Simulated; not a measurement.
# Molecular dynamics of amorphous Hg30Se17S13 (60 atoms), part 3 of 3

Aim: follow amorphous Hg30Se17S13 (60 atoms) for a short time with forces from DFT, then look at structure and electrons in the last frame.

Kohn-Sham DFT, PBE, PAW (set soft_2, large core), plane waves.

The cell: 30 Hg, 17 Se and 13 S. The quench rate of 200 K/ps far exceeds what a furnace or splat quench reaches. The starting topology of bonds comes from the classical model. Only the Γ point is sampled, in a cell whose shortest periodic width is 12 Å. Spin–orbit coupling is left out.

So far. Step 3 (Dynamics started at 300 K): Over the second half of 400 fs the temperature averages 910 K with swings of 61 K r.m.s. The conserved energy stays within 0.25 meV/atom, peak to peak. From first frame to last Hg has the largest mean square displacement, 0.65 Å² at the end; the farthest move is 1.49 Å. The mean temperature of 910 K lies well off the 300 K of the input: without a thermostat, the energy that the start releases heats the cell.

### Step 5. Single point at the last frame

The last frame is solved once more, with the analyses that the dynamics left out.

Input file input.yaml:

```yaml
crystal:
  lattice:
    - [11.9488, 0.0, 0.0]
    - [0.0, 11.9488, 0.0]
    - [0.0, 0.0, 11.9488]
  atoms:
    - { symbol: Hg, position: [0.35056, 0.58476, 0.77374] }
    - { symbol: Hg, position: [0.89302, 0.47046, 0.23759] }
    - { symbol: Hg, position: [0.02355, 0.89756, 0.26184] }
    - { symbol: Hg, position: [0.22837, 0.67987, 0.39286] }
    [... 50 atom lines left out ...]
    - { symbol: S, position: [0.06434, 0.71691, 0.12087] }
    - { symbol: S, position: [0.87339, 0.67989, 0.10065] }
    - { symbol: S, position: [0.18019, 0.49298, 0.21675] }
    - { symbol: S, position: [0.01929, 0.31912, 0.1638] }
    - { symbol: S, position: [0.02784, 0.60967, 0.42227] }
    - { symbol: S, position: [0.55426, 0.94347, 0.06968] }
kpoints:
  mp_grid: { grid: [1, 1, 1] }
hamiltonian:
  xc: pbe
  pseudopotentials: { kind: paw, core: large }
scf:
  occupations: { method: gaussian, width: 0.025 }
output:
  forces: true
  stress: true
  populations: true
  dos:
    method: { smearing: { sigma: 0.08 } }
    de: 0.1
    projected: { site_lists: { Hg: [Hg], S: [S], Se: [Se] } }
  eigenvalues: true
  write_density: true
  write_potential: true
  volumetric_format: npy
```

The run is started by

```bash
> dft run input.yaml --threads 4 --pin off --max-ram 8192MiB --backend cpu --events-out ev --progress --plain --runs-dir out
```

Numbers of over 12 decimals in the logs are rounded to 6 here.

What it wrote:

```text
[...]
Crystal: 60 atoms, lattice volume = 1705.976 Å³
Basis set: ecut = 420 eV, 33371 PW (Γ), exchange–correlation on 160×160×160 points (8 copies of the dense FFT grid, shifted against one another)
Bands: 330, of which v1, the nominal top of the filled ones, is band 270 counted from 1 (269 counted from 0)
Symmetry: 1 space group operations
[...]
k-points: 1
[...]
SCF iter   1: F=—  HF=-385817.097201 eV  |F-HF|=—  |Δ(HF+E_count)|=         —  Δρ=2.30e-2  dr2=2.04e1  ethr=3.10e-3  ⟨swp⟩=7.0  Hψ=1469  notcnv=0  defer=24
[...]
SCF iter  15: F=-385813.041756 eV  HF=-385813.041756 eV  |F-HF|=7.28e-9  |Δ(HF+E_count)|=   4.81e-8  Δρ=5.97e-7  dr2=1.69e-8  ethr=1.85e-11  ⟨swp⟩=10.0  Hψ=2437  notcnv=0
SCF 1 converged in 15 iterations: F = -385813.041756 eV  dr2 = 1.69e-8
[...]
SCF converged after 15 iterations
Free energy (F): -385813.041756 eV
[...]
Internal energy: -385813.041756 eV  (E = F + TS)
E sigma→0 (E₀):  -385813.041756 eV
Fermi energy:    6.211504 eV
[...]
--- Forces (eV/Å), atoms counted from 1 ---
  atom   1  Hg    -0.24383938    -0.69222425    -0.66269887
  atom   2  Hg     0.01332447     0.70199263     0.05170837
  atom   3  Hg     0.25354813     0.51183148    -0.34024072
  atom   4  Hg     0.18578652     0.29122529    -0.27985619
  atom   5  Hg    -0.06462752     0.02744318     0.07840965
  atom   6  Hg    -0.69190593     0.12138974     0.25239216
  atom   7  Hg     0.23610536    -0.49541789    -0.45114943
  atom   8  Hg    -0.10399692    -0.12725797    -0.03577999
  atom   9  Hg    -0.34052833     0.52748990    -0.27128697
  atom  10  Hg    -0.05897254     0.22835611    -0.31490477
  atom  11  Hg    -0.64558333    -0.73992647    -0.26747188
  atom  12  Hg     0.27824106     0.29308771     0.43418007
  atom  13  Hg    -0.23328476    -0.14343781     0.13128599
  atom  14  Hg    -0.33204069    -0.11445811    -0.14189293
[...]
atom  59  S     -0.16071691    -0.59409816     0.03389177
  atom  60  S      1.25388754    -0.20784003     0.77783718
  max |Σ_I F_I| component: 7.36e-6 eV/Å
--- Stress (GPa, compression-positive) ---
       -0.235949      -0.836312      -0.067579
       -0.836312       0.502150      -0.111025
       -0.067579      -0.111025       0.307704
  P = ⅓ Tr σ = 0.1913 GPa (1.913 kbar)
--- Band table (eV) ---
[...]
--- Löwdin populations: 60 sites ---
  site symbol       q [e]
     0     Hg     10.9688
     1     Hg     11.2095
     2     Hg     11.3857
[...]
59      S      6.7742
  spilling = 0.010268 (of n_electrons = 540.000000)
```

Run time: 25 s. Hardware: 4 threads of Arm Neoverse V2, shared host; peak memory 1.8 GiB; 96 s of CPU time.

Numbers from this run:

```
free energy                                      : -385813.0418 eV
free energy per atom                             : -6430.2174 eV/atom
SCF cycles                                       : 15
pressure                                         : 0.1913 GPa
r.m.s. force component                           : 0.6183 eV/Å
longest force                                    : 2.512 eV/Å
Fermi energy                                     : 6.212 eV
gap (highest filled to lowest empty level) : 0.3574 eV
spilling of the projection                       : 0.01027
```

Length of the force by element:

```
element  coordination  atoms  mean length of the force (eV/Å)  spread  least  most
     Hg           all     30                            0.729   0.487  0.105  2.19
      S           all     13                             1.33   0.595  0.448  2.51
     Se           all     17                            0.936   0.426  0.235  1.65
```

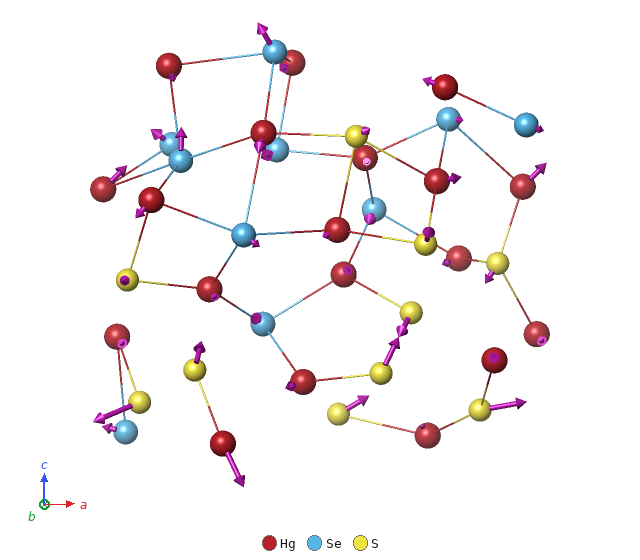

Forces as arrows; the longest in the cell is 2.51 eV/Å. Drawn is a slice 7 Å thick, seen along the normal of the ac plane.

Löwdin charges by element (they lack the spilled electrons, 0.092 e an atom on average):

```
element  coordination  atoms  mean charge (e)  spread   least    most
     Hg           all     30            0.836   0.183   0.240    1.05
      S           all     13           -0.643   0.182  -0.941  -0.322
     Se           all     17           -0.657   0.197  -0.942  -0.253
```

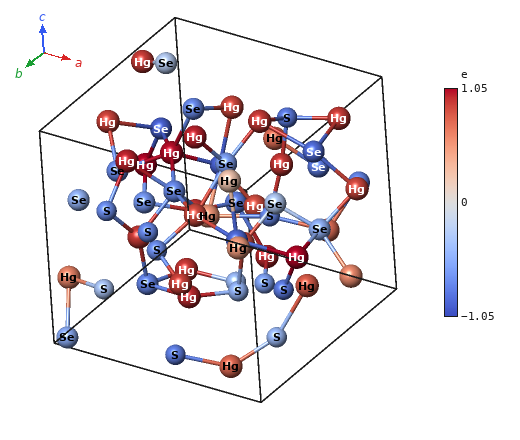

Atoms coloured by Löwdin charge. Bonds to atoms that aren't drawn are left out.

Density of states as counts of states in windows of 1 eV (from the Fermi level), total and the larger projections:

```
from (eV)  to (eV)  total   Hg d  Se p   S p  Hg s  Se s
      -14      -13   19.2    1.1   0.2   0.3   1.6   7.1
      -13      -12   27.9    1.4   0.4   0.1   1.2  17.2
      -12      -11    7.8    0.4   0.1   0.3   0.3   2.2
      -11       -9    0.0    0.0   0.0   0.0   0.0   0.0
       -9       -8    2.0    1.4   0.1   0.4   0.1   0.0
       -8       -7   86.0   74.8   4.0   4.2   2.0   0.4
       -7       -6  200.2  189.8   3.8   2.8   1.9   0.9
       -6       -5   27.0   15.2   3.3   2.2   5.5   0.3
       -5       -4   31.3    5.1   8.3   6.6   9.7   0.6
       -4       -3   29.6    2.6  10.3   9.1   6.1   0.5
       -3       -2   38.0    2.6  16.4  14.2   3.0   0.3
       -2       -1   41.8    2.4  21.3  13.9   2.2   0.2
       -1        0   24.2    1.1  11.6   6.9   3.2   0.2
        0        1   19.3    0.5   6.3   4.8   5.6   0.2
        1        2   29.9    0.6   8.2   7.2   9.8   0.3
        2        3   18.3    0.2   3.4   2.0   4.2   0.1
        3        4   23.9    0.1   1.2   0.7   1.1   0.0
```

The curve was stored every 0.100 eV, coarse against its broadening of 0.08 eV, so these counts are rough.

Between -15 and -14 eV lie 5 more states.

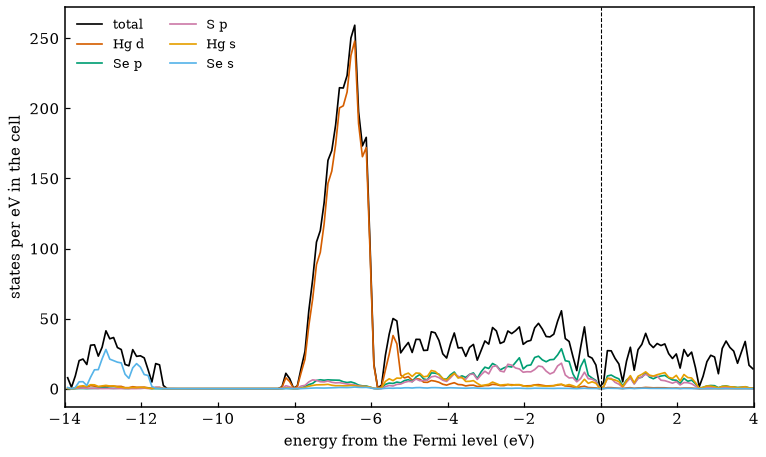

Total and projected density of states, with the broadening of the input.

The levels nearest the highest filled one (over half full), pooled over k-points and spins:

```
level less the highest filled one (eV)  occupation
                                -0.295           2
                                -0.266           2
                                -0.216           2
                                -0.178           2
                               -0.0074           2
                                     0           2
                                 0.357           0
                                 0.396           0
                                 0.443           0
                                 0.576           0
                                 0.628           0
                                 0.865           0
```

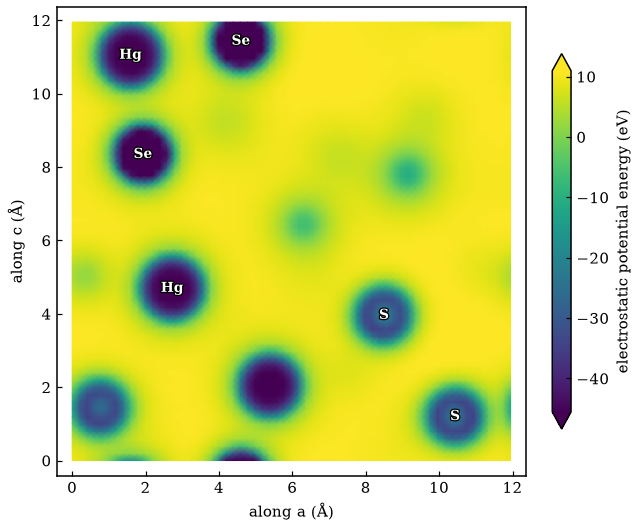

Electrostatic potential energy in the ac plane at fractional y = 0.695, with atoms of Hg and Se and S within 0.2 Å of it. With pseudopotentials it is smooth inside the atoms' cores, unlike the true potential.

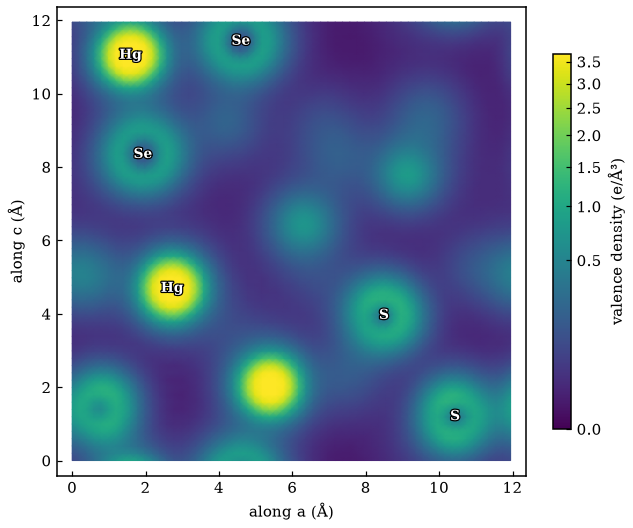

Valence density in the ac plane at fractional y = 0.695, with atoms of Hg and Se and S within 0.2 Å of it. It is the smooth field of the valence electrons, not physical close to the nuclei. The colour scale is stretched toward low values.

Mean Löwdin charges: Hg +0.84, S -0.64, Se -0.66 e (they miss 1.0 % of the electrons, so they add up to more than the cell's charge).

Local excerpt of 9 atoms (numbers count through the whole input) about S55, which bears the longest force; x, y, z are measured from there.

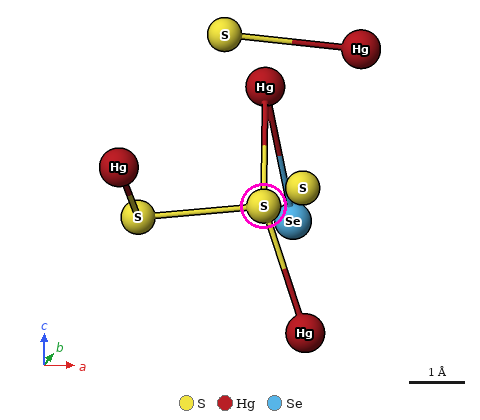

The atoms of the table, within 3.8 Å (arrows a, b, c point along x, y, z); some may hide others; the central atom is ringed.

```
atom      x      y      z  distance (Å)  bonds  Löwdin charge (e)     Fx     Fy  Fz (eV/Å)
 S55   0.00   0.00   0.00          0.00      3              -0.32  -2.20  -0.90      -0.81
 S56  -2.28  -0.44  -0.24          2.34      3              -0.40   2.05  -0.20       0.37
Hg17   0.82  -0.14  -2.35          2.49      3               0.89   0.13   0.16      -0.40
 Hg3  -0.49   2.16   1.68          2.78      3               0.61   0.25   0.51      -0.34
 S57   1.38  -2.68   1.15          3.22      3              -0.70   0.33   0.91       1.10
Se44  -0.18   3.08  -1.12          3.28      3              -0.50  -0.77   0.30       0.17
 Hg4   1.96  -0.44   3.25          3.82      4               0.92   0.19   0.29      -0.28
 S59  -0.44  -1.28   3.60          3.85      2              -0.70  -0.16  -0.59       0.03
 Hg2  -2.05  -2.94   1.39          3.85      2               0.79   0.01   0.70       0.05
```

The column of bonds counts only the pairs Hg-Se within 3.23 Å, Hg-S within 3.15 Å, Se-Se within 2.71 Å, S-S within 2.37 Å; other neighbours, such as metal atoms beside each other in a compound, aren't counted, and periodic images can show an atom twice.

### Step 6. Outcome

```
mean temperature, second half                                : 910.3 K
temperature swing, second half                               : 60.58 K
slope of the conserved energy against time, by least squares : -0.0994 meV/atom/ps
free energy per atom                                         : -6430.2174 eV/atom
pressure                                                     : 0.1913 GPa
r.m.s. force component                                       : 0.6183 eV/Å
gap (highest filled to lowest empty level)             : 0.3574 eV
wall time of the 3 DFT runs                                  : 27 min
```

What this shows: Over the second half of 400 fs the temperature averages 910 K with swings of 61 K r.m.s. The conserved energy stays within 0.25 meV/atom, peak to peak. The mean temperature of 910 K lies well off the 300 K of the input: without a thermostat, the energy that the start releases heats the cell. The run spans 0.40 ps, too short for its means to be equilibrium values. The highest filled and lowest empty levels differ by 0.357 eV (at Γ alone); a semilocal functional tends to put such gaps too low. In a disordered cell it changes from sample to sample, and tail or defect levels can set it.

**Limits.** The pressure of a single frame lacks the kinetic term, about 0.44 GPa here.

[Logs are printed without paths, hosts, clocks, repeated set-up lines and the standing remarks that a program may print on its own settings, such as how far it seeks lower states.]

[Hosts, paths, dates, database ids (printed as entryN), source tags and the programs' standing remarks are cut or masked in the printed files.]
